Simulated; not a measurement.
**Run report: SiHCl, geometry relaxation**

- system: SiHCl
- method: r2SCAN/def2-SVP, RKS

The geometry comes from this level: PBE0-D4/def2-TZVP. Figures and captions count atoms from 1; the log counts them from 0 in places.

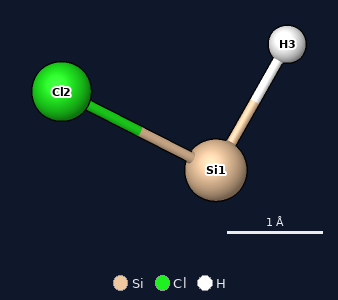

**Figure 1.** The input geometry (ball-and-stick view, seen at a tilt; atoms are numbered from 1 in the order of the input).

**Input file**
```yaml
crystal:
  periodic: [false, false, false]
  atoms:
    - {symbol: Si, position_ang: [-0.548300, 0.570970, -0.233910]}
    - {symbol: Cl, position_ang: [1.275420, 0.352820, 0.736230]}
    - {symbol: H, position_ang: [-0.727130, -0.923790, -0.502320]}
basis:
  gaussian:
    orbitals: def2-SVP
relax: {}
hamiltonian:
  xc: {name: r2SCAN}
```

Run on 1 thread of Intel Xeon (Sapphire Rapids), 32 GiB of memory available, shared host.

Command:
```bash
dft run in.yaml --threads 1 --pin off --max-ram 3480MiB --events-out events.jsonl --progress --plain --runs-dir runs
```

**Log**
```
The last accepted step is kept in runs//last_step.txt (removed where the run ends without a failure and the disk answers)
Functional definition: r2SCAN
  name "r2SCAN"
  parameter k0 = 0.174
  parameter k1 = 0.065
  parameter a1 = 4.9479
  exchange = r2scan_x(k0 = k0, k1 = k1, a1 = a1)
  correlation = r2scan_c
449 factors; their error is unknown
mean field evaluation 1: about -20407.7518 eV, gradient 9.5e0 eV
mean field evaluation 2: about -20407.7873 eV, gradient 9.2e0 eV
mean field evaluation 4: about -20408.0552 eV, gradient 5.0e-1 eV
mean field evaluation 8: about -20408.0121 eV, gradient 2.6e-3 eV
mean field -20408.01207376 eV, -749.9806106633 hartree, gradient 8.0e-6 eV, S^2 0.000000; 0 other end points of the search recorded, 0 dependent functions left out
the calculation of the forces begins
reference -20408.01208012 eV, -749.9806108971 hartree; 16, 16 occupied and 25, 25 virtual orbitals, 449 factors
relax step   1: F+E_penalty+E_count = -20408.01207376 eV  Δ(F+E_penalty+E_count) = +0.000e0 eV  max|allowed force component| = 3.135e-1 eV/Å  Δτ_max = 0.0000 Å  (25 SCF iters, accepted)
these checks for a lower state are left out or cut short: starts, cluster_reference, orbital_swaps, neighbouring_geometries, increment
449 factors; their error is unknown
mean field evaluation 16: about -20408.0598 eV, gradient 2.5e-3 eV
mean field -20408.01568371 eV, -749.9807433266 hartree, gradient 1.3e-5 eV, S^2 0.000000; 0 other end points of the search recorded, 0 dependent functions left out
the calculation of the forces begins
reference -20408.01569006 eV, -749.9807435598 hartree; 16, 16 occupied and 25, 25 virtual orbitals, 449 factors
relax step   2: F+E_penalty+E_count = -20408.01568371 eV  Δ(F+E_penalty+E_count) = -3.610e-3 eV  max|allowed force component| = 9.155e-2 eV/Å  Δτ_max = 0.0244 Å  (29 SCF iters, accepted)
these checks for a lower state are left out or cut short: starts, cluster_reference, orbital_swaps, neighbouring_geometries, increment
449 factors; their error is unknown
mean field -20408.01646253 eV, -749.9807719476 hartree, gradient 1.3e-5 eV, S^2 0.000000; 0 other end points of the search recorded, 0 dependent functions left out
the calculation of the forces begins
reference -20408.01646888 eV, -749.9807721811 hartree; 16, 16 occupied and 25, 25 virtual orbitals, 449 factors
relax step   3: F+E_penalty+E_count = -20408.01646253 eV  Δ(F+E_penalty+E_count) = -7.788e-4 eV  max|allowed force component| = 6.379e-3 eV/Å  Δτ_max = 0.0095 Å  (29 SCF iters, accepted)
449 factors; their error is unknown
mean field evaluation 32: about -20408.0165 eV, gradient 1.3e-5 eV
```

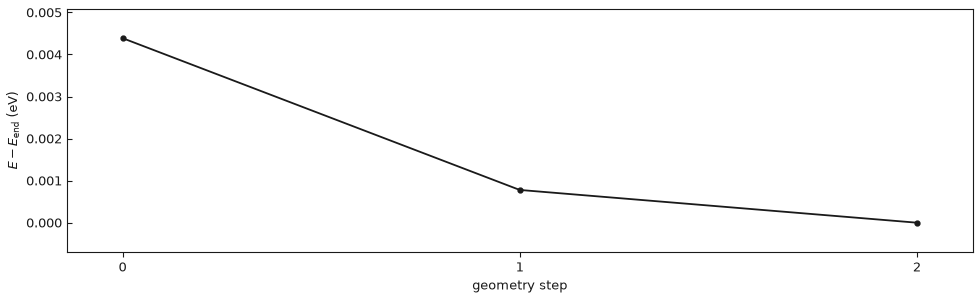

**Figure 2.** Progress of the relaxation, step by step (the first geometry is step 0 here and step 1 in the log).

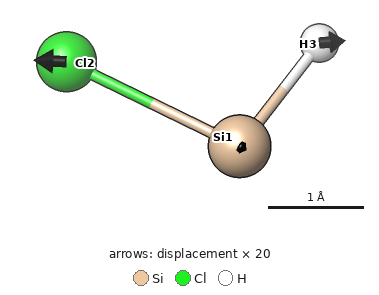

**Figure 3.** The starting structure with the displacements as black arrows, magnified 20 times (ball-and-stick view, seen at a tilt). The two geometries are laid on each other by the best rigid fit. The energy falls by 0.004 eV in 2 geometry steps. The largest force component goes from 0.31 to 0.0064 eV/Å. The largest move after the best rigid fit is that of Cl2, 0.018 Å. Largest moves by element: Cl 0.018 Å, H 0.014 Å, Si 0.004 Å. Among the contacts that change: Si1–Cl2 2.077 → 2.097 Å, Si1–H3 1.529 → 1.538 Å. (Atoms are counted from 1 in the order of the input.)

```
mean field -20408.01646253 eV, -749.9807719476 hartree, gradient 1.3e-5 eV, S^2 0.000000; 1 other end points of the search recorded, 0 dependent functions left out
the calculation of the forces begins
reference -20408.01646888 eV, -749.9807721811 hartree; 16, 16 occupied and 25, 25 virtual orbitals, 449 factors
Total energy: -20408.01646888 eV, -749.9807721811 hartree
Atom 0 at    -0.552076     0.571778    -0.235878 Å, force    -0.006379     0.001362    -0.003325 eV/Å
Atom 1 at     1.289612     0.358965     0.744676 Å, force     0.004118    -0.002233     0.001991 eV/Å
Atom 2 at    -0.737545    -0.930743    -0.508797 Å, force     0.002261     0.000870     0.001333 eV/Å
Dipole moment:    -0.163297    -0.051316    -0.094964 e Å
```

**Trajectory as extended XYZ (Å, eV, eV/Å), 3 frames, from step=1 to step=3**
```
3
Properties=species:S:1:pos:R:3:forces:R:3 step=1 energy=-20408.01207
Si   -0.5483    0.5710   -0.2339   -0.2633   0.1327  -0.1285
Cl    1.2754    0.3528    0.7362    0.3135  -0.0085   0.1701
H    -0.7271   -0.9238   -0.5023   -0.0502  -0.1242  -0.0416
3
Properties=species:S:1:pos:R:3:forces:R:3 step=2 energy=-20408.01568
Si   -0.5474    0.5660   -0.2340   -0.0585   0.0916  -0.0214
Cl    1.2932    0.3652    0.7474    0.0138  -0.0431   0.0026
H    -0.7459   -0.9312   -0.5134    0.0447  -0.0485   0.0188
3
Properties=species:S:1:pos:R:3:forces:R:3 step=3 energy=-20408.01646
Si   -0.5521    0.5718   -0.2359   -0.0064   0.0014  -0.0033
Cl    1.2896    0.3590    0.7447    0.0041  -0.0022   0.0020
H    -0.7375   -0.9307   -0.5088    0.0023   0.0009   0.0013
```

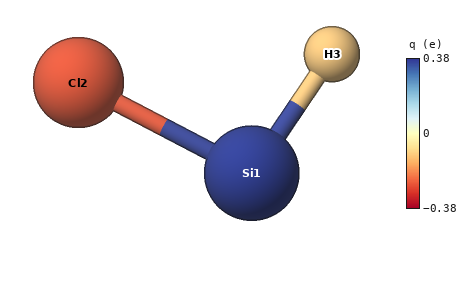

**Figure 4.** Mulliken charges, as the colour of each atom (ball-and-stick view, seen at a tilt; atoms are numbered from 1 in the order of the input). By element: Si +0.36, Cl −0.26 and H −0.11 e.

**Results in brief**

| quantity | value |
| --- | --- |
| outcome | converged |
| total energy | −749.980772 hartree |
| basis functions | 41 |
| largest force | 0.007 eV/Å |
| SCF solution under orbital rotations | stable |
| dipole moment | 0.94 D |
| wall time | 3.3 s |
| peak memory | 0.12 GiB |
